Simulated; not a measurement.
# CrI3: magnetic states, part 2 of 3

The task, for CrI3: compare magnetic states; the runs are relaxing cell and atoms, phonons and single point.

DFT PBE+U+D3(BJ), scalar-relativistic, plane waves, PAW.

**3. Phonons**

It takes the final geometry of step 2.

The input, input.yaml:

```yaml
crystal:
  lattice:
    - [3.4332334313, 1.9821782458, 6.5188641695]
    - [-3.4332334313, 1.9821782458, 6.5188641695]
    - [0.0, -3.9643564915, 6.5188641696]
  atoms:
    - { symbol: Cr, position: [0.333882272, 0.333882272, 0.333882272], spin: 3.0 }
    - { symbol: Cr, position: [0.666117728, 0.666117728, 0.666117728], spin: 3.0 }
    - { symbol: I, position: [0.7330441911, 0.4291697874, 0.0785794362] }
    - { symbol: I, position: [0.0785794362, 0.7330441911, 0.4291697874] }
    - { symbol: I, position: [0.4291697874, 0.0785794362, 0.7330441911] }
    - { symbol: I, position: [0.2669558089, 0.5708302126, 0.9214205638] }
    - { symbol: I, position: [0.9214205638, 0.2669558089, 0.5708302126] }
    - { symbol: I, position: [0.5708302126, 0.9214205638, 0.2669558089] }
magnetization:
  spin_polarized: true
  initial_magnetization: 6
  spin_locking: { lock_magnetization: hard }
scf:
  occupations: { method: fixed }
output:
  populations: true
hamiltonian:
  dispersion: d3bj
  hubbard: { sites: [{ species: Cr, l: d, u_eff: 2.0 }] }
  xc: pbe
phonons:
  method: dfpt
  dielectric: true
  rigid_motions: translations
  eigenvectors: true
kpoints:
  mp_grid: { grid: [5, 5, 5] }
```

Started as:

```sh
dft run input.yaml --threads 4 --pin off --max-ram 9216MiB --backend cpu --events-out ev --progress --plain --runs-dir out
```

What it wrote:

```text
Warning: RAYON_NUM_THREADS=4 ignored (pool sized by the plan → 4); use --threads N
Cr: projections on atomic orbitals take those of the free atom [Ne] 3s2 3p6 3d5 4s1, of charge +0.00 (hamiltonian.pseudopotentials.projection_atoms); the dataset's partial waves leave at most 7.0e-7 of an orbital's norm unspanned inside its sphere
I: projections on atomic orbitals take those of the free atom [Kr] 4d10 5s2 5p5, of charge +0.00 (hamiltonian.pseudopotentials.projection_atoms); the dataset's partial waves leave at most 9.4e-6 of an orbital's norm unspanned inside its sphere
Engine: dft, x86_64-unknown-linux-gnu
Pseudopotentials: kind: paw
Pseudopotential: Cr, paw, valence charge 14, recommended cutoff 420 eV (normal), Cr.paw
Pseudopotential: I, paw, valence charge 17, recommended cutoff 420 eV (normal), I.paw
Functional definition: PBE
  parameter kappa = 0.804
  parameter beta = 0.06672455060314922
  exchange = pbe_x(kappa = kappa, mu = beta*pi^2/3)
  correlation = pbe_c(beta = beta)
Crystal: 8 atoms, lattice volume = 266.176 Å³
Basis set: ecut = 420 eV, 5229 PW (Γ), exchange–correlation on 108×108×108 points (8 copies of the dense FFT grid, shifted against one another)
Bands: 82, of which v1, the nominal top of the filled ones, is band 65 counted from 1 (64 counted from 0)
Symmetry: 6 space group operations
Space group: R-3 (ITA 148), of the structure as read, at distance tolerance 6.4e-5 Å
Magnetic group: BNS 148.17 (UNI 1247), of the structure as read, at distance tolerance 6.4e-5 Å
k-points: 23 of 125
Non-local potential: Cr, projectors of the file, l = 0: 3, l = 1: 2, l = 2: 3, l = 3: 1
Non-local potential: I, projectors of the file, l = 0: 2, l = 1: 2, l = 2: 2, l = 3: 2
PAW form: soft (Blöchl's): semilocal exchange-correlation on the pseudo side does not see the compensation charge
PAW one-centre angular grid: Cr, 590 points (default); XC on 64 Gauss nodes
PAW one-centre angular grid: I, 590 points (default); XC on 64 Gauss nodes
Initial density: superposition of atomic densities (chi_scale 0.1, normalization cell, long waves kept (reshape's long-wave potential 0.07 eV rms))
Starting moments: Σ|m| = 6 μB on 2 of 8 sites
Initial wavefunctions: pseudopotential atomic-orbital guess
Functional: x = pbe(κ = 0.804, μ = 0.2195149727645171), c = pbe(β = 0.06672455060314922)
SCF 1 converged in 11 iterations: F = -51836.942425 eV  dr2 = 5.91e-8
a single point of the input's cell can leave the moments in the input for a lower state (scf.lower_state_search): this run first made a single point of its cell. This run's own SCFs start from the density of the state that the single point found, with the moments in the input. The single point stayed on the moments in the input.
k-points: 63 of 125 (irreducible under 1 space group operation, time reversal used)
Initial density: read from a saved state, or passed on in memory by an earlier SCF of this step, an earlier step, the calling program or the single point that the run made first
Starting moments: Σ|m| = 6 μB on 2 of 8 sites; this step starts from the density that it was given
iter 1 solved again at ethr=6.18e-7 eV; its pass at ethr=3.10e-3 eV (dr2=8.03e-4 eV) is discarded
SCF iter   1: F=—  HF=-51836.942509 eV  |F-HF|=—  |Δ(HF+E_count)|=         —  Δρ=3.21e-6 (↑3.21e-6 ↓1.75e-6)  dr2=7.51e-8  dr2_m=5.13e-9  M=6.000 μB ∫|m|=8.071 μB  β_m=0.30  ethr=6.18e-7  ⟨swp⟩=3.1  Hψ=57456  notcnv=0  defer=1484
eigensolver tolerance schedule: the retry pair's looser diagonalisation over-reported the residual by 10689.78 of it (diagonalisation noise at an unbounded share of the residual, at the tolerance the schedule requests for it); recorded, not acted on — ethr = c·dr2/N_el stays at c = 1.0e-1
preconditioner: auto → Resta (q_TF=auto, 2.421 Å⁻¹)  ε∞=4.3  [insulator: Δε(μ)=0.917 eV  Ē_g=9.189 eV  n_scr=58 (ndim 8)  ℏωp=16.7 eV  f_vac=0.076  ε∞_Penn≈4.3]
spin=Collinear: Resta preconditioning applied to the charge; magnetization (m = ρ↑ − ρ↓) channel mixes plain (no charge-response kernel on spin).
SCF iter   2: F=—  HF=-51836.942425 eV  |F-HF|=—  |Δ(HF+E_count)|=   8.41e-5  Δρ=1.53e-6 (↑1.39e-6 ↓1.53e-6)  dr2=2.02e-8  dr2_m=2.33e-10  M=6.000 μB ∫|m|=8.071 μB  β_m=0.31  ethr=5.78e-11  ⟨swp⟩=3.2  Hψ=19982  notcnv=0  defer=1407
SCF iter   3: F=—  HF=-51836.942425 eV  |F-HF|=—  |Δ(HF+E_count)|=   9.47e-9  Δρ=9.69e-7 (↑9.58e-7 ↓9.69e-7)  dr2=9.55e-9  dr2_m=6.91e-10  M=6.000 μB ∫|m|=8.071 μB  β_m=0.46  ethr=1.55e-11  ⟨swp⟩=1.7  Hψ=10311  notcnv=0  defer=1407
SCF iter   4: F=—  HF=-51836.942425 eV  |F-HF|=—  |Δ(HF+E_count)|=   2.18e-8  Δρ=6.46e-7 (↑6.46e-7 ↓3.66e-7)  dr2=2.65e-9  dr2_m=3.03e-10  M=6.000 μB ∫|m|=8.071 μB  β_m=0.73  ethr=7.35e-12  ⟨swp⟩=2.0  Hψ=17010  notcnv=0  defer=1407
SCF iter   5: F=—  HF=-51836.942425 eV  |F-HF|=—  |Δ(HF+E_count)|=   4.83e-9  Δρ=1.15e-7 (↑1.15e-7 ↓1.07e-7)  dr2=1.48e-10  dr2_m=2.81e-12  M=6.000 μB ∫|m|=8.070 μB  β_m=0.70  ethr=2.04e-12  ⟨swp⟩=3.0  Hψ=17232  notcnv=0  defer=1407
SCF iter   6: F=-51836.942425 eV  HF=-51836.942425 eV  |F-HF|=0.00e0  |Δ(HF+E_count)|=  5.09e-11  Δρ=4.29e-8 (↑4.29e-8 ↓4.28e-8)  dr2=1.55e-11  dr2_m=5.58e-13  M=6.000 μB ∫|m|=8.070 μB  ethr=1.00e-12  ⟨swp⟩=18.6  Hψ=74442  notcnv=0
SCF 2 converged in 6 iterations: F = -51836.942425 eV  dr2 = 1.55e-11
NSCF: frozen V_eff on 13 k-points
NSCF: frozen V_eff on 13 k-points
DFPT response loops at Γ: preconditioner auto → Resta (q_TF=auto, 2.421 Å⁻¹)  ε∞=8.1 (no band partly filled); β = 1.00, the filter's whole step (`scf.mixing.beta` (0.30) is not read by the response loops at its default; to damp them type it under 1.00, their step now; it binds the ground state too); Broyden in place of MSR1
── the response to a field inside a basis, on 8×8×8 k-points: an SCF that follows is theirs, and a resumed run solves both again ──
Bands: 69, of which v1, the nominal top of the filled ones, is band 65 counted from 1 (64 counted from 0)
k-points: 88 of 512
Initial density: handed on by an earlier stage of this run
Initial wavefunctions: pseudopotential atomic-orbital guess (no wavefunctions were taken with the density)
Eigensolver: Dense (176 Hₖ)
SCF iter   1: F=—  HF=-51836.666083 eV  |F-HF|=—  |Δ(HF+E_count)|=         —  Δρ=1.32e-4 (↑1.32e-4 ↓1.25e-4)  dr2=6.26e-5  dr2_m=1.02e-5  M=6.000 μB ∫|m|=8.069 μB  β_m=0.30  ethr=1.00e-1
preconditioner: auto → Resta (q_TF=auto, 2.421 Å⁻¹)  ε∞=11.3  [insulator: Δε(μ)=0.904 eV  Ē_g=5.209 eV  n_scr=58 (ndim 8)  ℏωp=16.7 eV  f_vac=0.076  ε∞_Penn≈11.3]
spin=Collinear: Resta preconditioning applied to the charge; magnetization (m = ρ↑ − ρ↓) channel mixes plain (no charge-response kernel on spin).
SCF iter   2: F=—  HF=-51836.666086 eV  |F-HF|=—  |Δ(HF+E_count)|=   3.14e-6  Δρ=9.41e-5 (↑9.41e-5 ↓8.91e-5)  dr2=3.94e-5  dr2_m=5.38e-6  M=6.000 μB ∫|m|=8.069 μB  β_m=0.57  ethr=4.81e-8
SCF iter   3: F=—  HF=-51836.666105 eV  |F-HF|=—  |Δ(HF+E_count)|=   1.94e-5  Δρ=7.89e-5 (↑7.89e-5 ↓3.66e-5)  dr2=3.92e-5  dr2_m=1.63e-6  M=6.000 μB ∫|m|=8.068 μB  β_m=0.49  ethr=3.03e-8
SCF iter   4: F=—  HF=-51836.666102 eV  |F-HF|=—  |Δ(HF+E_count)|=   2.88e-6  Δρ=1.45e-5 (↑1.42e-5 ↓1.45e-5)  dr2=3.11e-6  dr2_m=3.22e-8  M=6.000 μB ∫|m|=8.069 μB  β_m=0.71  ethr=3.01e-8
SCF iter   5: F=—  HF=-51836.666103 eV  |F-HF|=—  |Δ(HF+E_count)|=   6.91e-7  Δρ=4.06e-6 (↑4.06e-6 ↓3.61e-6)  dr2=2.63e-7  dr2_m=2.22e-9  M=6.000 μB ∫|m|=8.069 μB  β_m=0.85  ethr=2.39e-9
SCF iter   6: F=-51836.666103 eV  HF=-51836.666103 eV  |F-HF|=2.88e-8  |Δ(HF+E_count)|=   2.35e-7  Δρ=1.47e-6 (↑1.47e-6 ↓1.06e-6)  dr2=2.27e-8  dr2_m=2.90e-10  M=6.000 μB ∫|m|=8.069 μB  ethr=2.03e-10
SCF 1 converged in 6 iterations: F = -51836.666103 eV  dr2 = 2.27e-8
DFPT response loops at Γ: preconditioner auto → Resta (q_TF=auto, 2.421 Å⁻¹)  ε∞=8.2 (no band partly filled); β = 1.00, the filter's whole step (`scf.mixing.beta` (0.30) is not read by the response loops at its default; to damp them type it under 1.00, their step now; it binds the ground state too); Broyden in place of MSR1
WARN: field response: ε∞ stands inside a basis, on 8×8×8 points; the force constants stand on the 5×5×5 k-mesh, whose period is 13.68 times the interband length at k = (0.2000, 0.2000, -0.2000) (spin ↑), direct gap 1.260 eV, under 14: take them and everything formed from them as unconverged, and compare with a denser kpoints.mp_grid
SCF converged after 6 iterations
Stability checked in part: among states of this total moment the steps that led to this state did not find it unstable. No probe was made; neither looks for a lower state of another moment (fixed_total_moment; see scf.lower_state_search)
Magnetization: 6.0000 μB (68.0000 up, 62.0000 down)
Absolute magnetization: 8.0729 μB (∫|ρ↑−ρ↓|, with the PAW one-centre terms)
Spin contamination: 0.4538 ħ² per cell (⟨S²⟩ above its minimum at these occupations)
Per-site moments (μB) at R_I (Å): [(3.192383578786021, 1.1278385339557762), (3.1923835787860204, 1.1278385339557766), (-0.11073937431389679, 1.1278385339557766), (-0.1107393743138968, 1.127838533955777), (-0.1107393743138976, 1.127838533955777), (-0.11073937431389662, 1.1278385339557764), (-0.11073937431389685, 1.1278385339557766), (-0.11073937431389665, 1.1278385339557762)]
Free energy (F): -51836.942425 eV
Harris-Foulkes:  -51836.942425 eV  (|F-HF|=0.00e0)
Internal energy: -51836.942425 eV  (E = F + TS)
E sigma→0 (E₀):  -51836.942425 eV
Fermi energy:    6.769688 (↑ 6.769688, ↓ 6.643588) eV
--- Per-component energies (eV) ---
  E_band       = -2811.210484
  E_kinetic    = 1813.836549
  E_local      = -16473.243718  (includes V_loc(G=0)·N_el)
  E_nonlocal   = -379.601847
  E_hartree    = 8169.315201
  E_xc         = -1043.695996
  E_vxc        = -1122.317645  (∫ρ·V_xc dr)
  E_hubbard    = 2.131084  (on-site DFT+U / exact-exchange correction)
  E_vhub       = -5.296446  (the Hubbard potential's part of the band-sum identity)
  E_paw        = -31292.267531  (= ΣΔE_a)
  E_vpaw       = -2983.218410  (= ΣTr[D̂ρ^β])
  E_aug_tail   = 0.000566  (compensation charges beyond the density's cutoff)
  E_ewald      = -12630.467752
  E_disp       = -2.948983  (pairwise vdW)
  E_smearing   = -0.000000  (= −TS)
  E_closure    = -0.000000  (closes the sum)
  Σ components = -51836.942425   (vs F -51836.942425, Δ=0.00e0)
--- Band table (eV; the first three rows and the last of 126) ---
  k-point 0 ↑: bands = ["-66.0021", "-66.0020", "-37.6541", "-37.6509", "-37.6509", "-37.6373", "-37.6373", "-37.6319", "-37.6285", "-37.6275", "-37.6274", "-37.6274", "-37.6259", "-37.6259", "-37.5333", "-37.5333", "-37.5324", "-37.5323", "-37.5320", "-37.5320", "-37.5187", "-37.5182", "-37.5182", "-37.5175", "-37.5168", "-37.5168", "-37.5055", "-37.5045", "-37.5045", "-37.4949", "-37.4949", "-37.4927", "-37.3388", "-37.3342", "-37.3342", "-37.3317", "-37.3270", "-37.3270", "-6.1480", "-5.1347", "-4.9698", "-4.9698", "-4.9093", "-4.9093", "2.1199", "2.2902", "2.9858", "2.9858", "2.9972", "2.9972", "3.5937", "3.9247", "4.0064", "4.0064", "4.4010", "4.4010", "4.6360", "4.8228", "4.8228", "4.8764", "5.2869", "5.3088", "5.3088", "6.3109", "6.3109", "6.7559", "6.7697", "6.7697", "7.9684", "7.9684", "8.2159", "8.2159", "11.6263", "11.8276", "12.1959", "13.2224", "13.2501", "13.2501", "13.3584", "13.3584", "14.7171", "14.9661"]
[... 3 lines left out ...]
Occupation matrices written to <dir>
--- Phonons (Γ-DFPT): 5 representative perturbations + reference, on 63 of 125 k-points (Σ response iterations 52) ---
  k mesh reduced under 1 symmetry operation, with k and −k counted as one. Each operation leaves every solved perturbation unchanged. A smaller set is not considered because the run has a Hubbard term
  ASR residual: 2.763e-4 → 0.000e0 eV/Å²; symmetrization residual: 4.653e-5 eV/Å²
  pairwise dispersion correction: d3bj (s6 = 1.0, s8 = 0.7875, a1 = 0.4289, a2_bohr = 4.4407), with the weights of each atom's references fixed at the reference crystal's, and the forces and stress that the weights' published response gives there kept as a pressure on the atom's counted neighbours (hamiltonian.dispersion)
  ASR residual per site (eV/Å²): 2.84e-5 2.84e-5 2.76e-4 2.38e-4 2.46e-4 2.76e-4 2.38e-4 2.46e-4
  Γ frequencies (cm⁻¹): 0.00 0.00 0.00 52.40 52.40 63.59 77.09 81.25 81.25 85.41 98.91 98.91 101.11 101.11 108.38 108.38 120.78 122.26 210.44 219.68 219.68 231.10 231.10 248.24
  ε∞ (high-frequency dielectric tensor):
        8.425094    -0.000000    -0.000000
       -0.000000     8.425094    -0.000000
       -0.000000    -0.000000     6.939235
  ε⁰ (static dielectric tensor: ions relaxed, cell fixed):
        9.339683    -0.000000    -0.000000
       -0.000000     9.339683    -0.000000
       -0.000000    -0.000000     7.097726
  ε⁰ − ε∞ (ionic part):
        0.914589     0.000000    -0.000000
        0.000000     0.914589    -0.000000
       -0.000000    -0.000000     0.158491
  softest optical mode at Γ: 52.40 cm⁻¹; the repairs (sum rule, projections) moved no ω² at Γ by more than (2.56 cm⁻¹)²
  Born effective charges Z* (e; rows j = field, columns β = displacement):
    site 0:
         2.21568    0.02236   -0.00000
        -0.02236    2.21568   -0.00000
         0.00000   -0.00000    0.91188
    site 1:
         2.21568    0.02236   -0.00000
        -0.02236    2.21568   -0.00000
         0.00000   -0.00000    0.91188
    site 2:
        -0.29784   -0.04250   -0.36093
        -0.02760   -1.17928   -0.10096
        -0.25222   -0.15171   -0.30396
    site 3:
        -0.98927   -0.37160    0.26790
        -0.35670   -0.48785   -0.26210
         0.25750   -0.14258   -0.30396
    site 4:
        -0.92856    0.39175    0.09304
         0.40665   -0.54855    0.36306
        -0.00527    0.29429   -0.30396
    site 5:
        -0.29784   -0.04250   -0.36093
        -0.02760   -1.17928   -0.10096
        -0.25222   -0.15171   -0.30396
    site 6:
        -0.98927   -0.37160    0.26790
        -0.35670   -0.48785   -0.26210
         0.25750   -0.14258   -0.30396
    site 7:
        -0.92856    0.39175    0.09304
         0.40665   -0.54855    0.36306
        -0.00527    0.29429   -0.30396
  Z* charge neutrality: 2.434e-2 e pre-enforcement
  solved inside a basis spanned on kpoints, on 8×8×8 k-points, taken by the longest dipole's decay: ε∞ is read to err by 3.1e-2, Z* by 1.1e-1 e (field_mesh: kpoints solves on kpoints); Z* is corrected for what the basis lacks
  optical modes at Γ without the LO–TO term, one row a degenerate level:
      ω (cm⁻¹)  modes    IR ((D/Å)²/amu)
         52.40      2             0.0000
         63.59      1             0.0146
         77.09      1             0.0000
         81.25      2             0.0217
         85.41      1             0.0000
         98.91      2             0.0000
        101.11      2             0.0000
        108.38      2             0.1276
        120.78      1             0.0243
        122.26      1             0.0000
        210.44      1             0.0000
        219.68      2            10.3343
        231.10      2             0.0000
        248.24      1             0.8943
  optical modes at Γ + LO–TO along q̂ = [1.0000, 0.0000, 0.0000]:
      ω (cm⁻¹)  modes    IR ((D/Å)²/amu)
         52.40      2             0.0000
         63.59      1             0.0146
         77.09      1             0.0000
         81.25      1             0.0108
         81.31      1             0.0085
         85.41      1             0.0000
         98.91      2             0.0000
        101.11      2             0.0000
        108.38      1             0.0638
        108.63      1             0.0497
        120.78      1             0.0243
        122.26      1             0.0000
        210.44      1             0.0000
        219.68      1             5.1671
        230.62      1             5.1836
        231.10      2             0.0000
        248.24      1             0.8943
  optical modes at Γ + LO–TO along q̂ = [0.0000, 1.0000, 0.0000]:
      ω (cm⁻¹)  modes    IR ((D/Å)²/amu)
         52.40      2             0.0000
         63.59      1             0.0146
         77.09      1             0.0000
         81.25      1             0.0108
         81.31      1             0.0085
         85.41      1             0.0000
         98.91      2             0.0000
        101.11      2             0.0000
        108.38      1             0.0638
        108.63      1             0.0497
        120.78      1             0.0243
        122.26      1             0.0000
        210.44      1             0.0000
        219.68      1             5.1671
        230.62      1             5.1836
        231.10      2             0.0000
        248.24      1             0.8943
  optical modes at Γ + LO–TO along q̂ = [0.0000, 0.0000, 1.0000]:
      ω (cm⁻¹)  modes    IR ((D/Å)²/amu)
         52.40      2             0.0000
         63.72      1             0.0140
         77.09      1             0.0000
         81.25      2             0.0217
         85.41      1             0.0000
         98.91      2             0.0000
        101.11      2             0.0000
        108.38      2             0.1276
        120.89      1             0.0233
        122.26      1             0.0000
        210.44      1             0.0000
        219.68      2            10.3343
        231.10      2             0.0000
        250.32      1             0.8959
--- Löwdin populations: 8 sites ---
  site symbol       q [e]    m [muB]
     0     Cr     13.3469     3.4679
     1     Cr     13.3469     3.4679
     2      I     17.1435    -0.1725
     3      I     17.1435    -0.1725
     4      I     17.1435    -0.1725
     5      I     17.1435    -0.1725
     6      I     17.1435    -0.1725
     7      I     17.1435    -0.1725
  spilling = 0.003425 (of n_electrons = 130.000000)
```

Wall time 31 min (4 threads of AMD EPYC 7R13 (Zen 3), shared host); peak memory 8.6 GiB.

Optical levels at the zone centre, without the three acoustic modes and without the macroscopic field of LO modes (i: imaginary):

| cm⁻¹ | modes | IR intensity ((D/Å)²/amu) |
| --- | --- | --- |
| 52 | 2 | 0.00 |
| 64 | 1 | 0.01 |
| 77 | 1 | 0.00 |
| 81 | 2 | 0.02 |
| 85 | 1 | 0.00 |
| 99 | 2 | 0.00 |
| 101 | 2 | 0.00 |
| 108 | 2 | 0.13 |
| 121 | 1 | 0.02 |
| 122 | 1 | 0.00 |
| 210 | 1 | 0.00 |
| 220 | 2 | 10.33 |
| 231 | 2 | 0.00 |
| 248 | 1 | 0.89 |

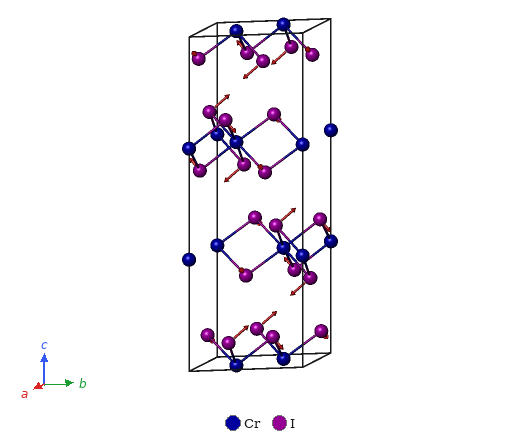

Displacements in the lowest optical mode (52 cm⁻¹), as red arrows in proportion to each atom's move. It is one member of a degenerate level, so its direction within the level is arbitrary.

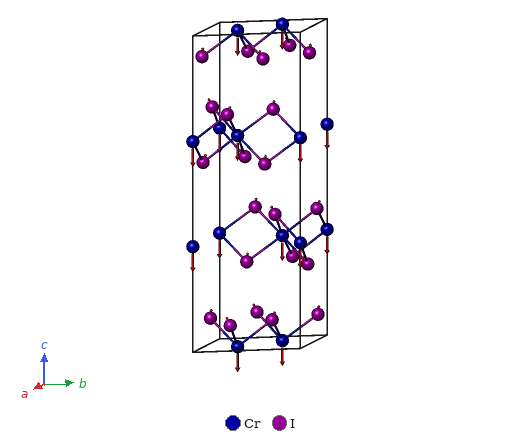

Displacements in the highest mode (248 cm⁻¹), as red arrows in proportion to each atom's move.

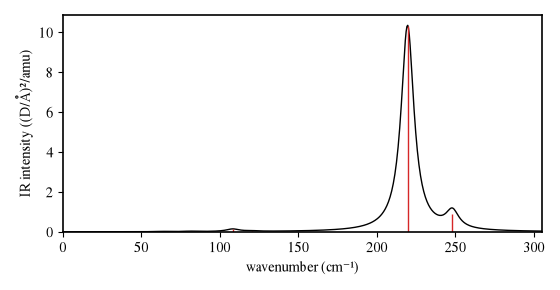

Infrared lines of the transverse modes: the levels as red sticks, and their sum with Lorentzian lines 10 cm⁻¹ wide (a width chosen for the drawing).

Born effective charges (e), diagonal parts, one row a distinct site:

| atom | Z*xx | Z*yy | Z*zz | mean |
| --- | --- | --- | --- | --- |
| Cr1 | 2.22 | 2.22 | 0.91 | 1.78 |
| I3 | -0.30 | -1.18 | -0.30 | -0.59 |

Each polar mode adds Δε = (4.92064×10⁷/V)·S/ν² along x (S its oscillator strength in e²/amu, ν in cm⁻¹, V = 266.18 Å³):

| ν (cm⁻¹) | S_xx | Δε |
| --- | --- | --- |
| 81.2 | 0.0005 | 0.01 |
| 108.4 | 0.0028 | 0.04 |
| 219.7 | 0.2240 | 0.86 |

The sum is 0.91; with ε∞,xx = 8.43 that makes 9.34, and the run's static tensor has 9.34.

[end of part 2 of 3]
